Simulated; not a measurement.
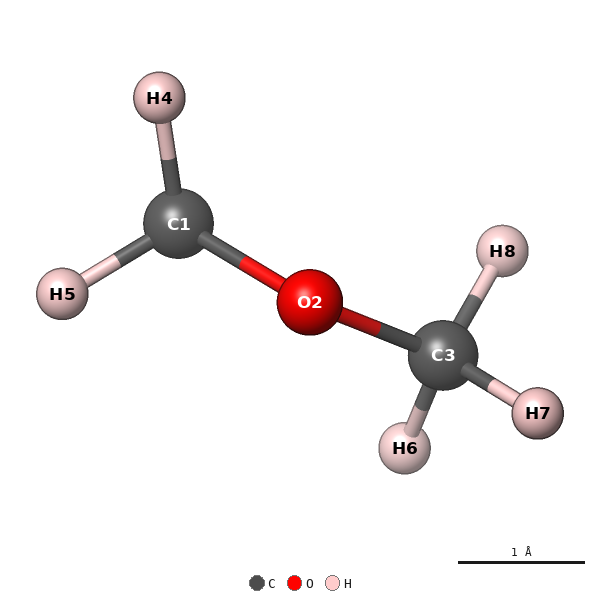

Orthographic view. Depth is shown by fading: the farther an atom, the more it takes the colour of the background. State: charge −1, singlet. The computed structure is the end point of a PBE0-D4/def2-TZVPD optimisation. No frequency run is at hand to confirm it as a minimum.

Give the geometry as a Z-matrix, atoms in numerical order, with these reference atoms: 2 to 1; 3 to 2, 1; 4 to 1, 2, 3; 5 to 1, 4, 2; 6 to 3, 2, 1; 7 to 3, 6, 2; 8 to 3, 7, 6.

```
C  
O    1   1.471
C    2   1.381   1   111.4
H    1   1.109   2   105.0   3  -125.0
H    1   1.109   4   104.8   2   110.3
H    3   1.105   2   112.3   1   -59.8
H    3   1.105   6   108.8   2   120.0
H    3   1.105   7   108.8   6  -115.3
```

Time and hardware: the PBE0-D4/def2-TZVPD relaxation behind this (8 atoms in its input) took 14 s of wall time on 2 threads of Intel Xeon Platinum 8488C. The host was shared, so the time is rough. The program was a development build.
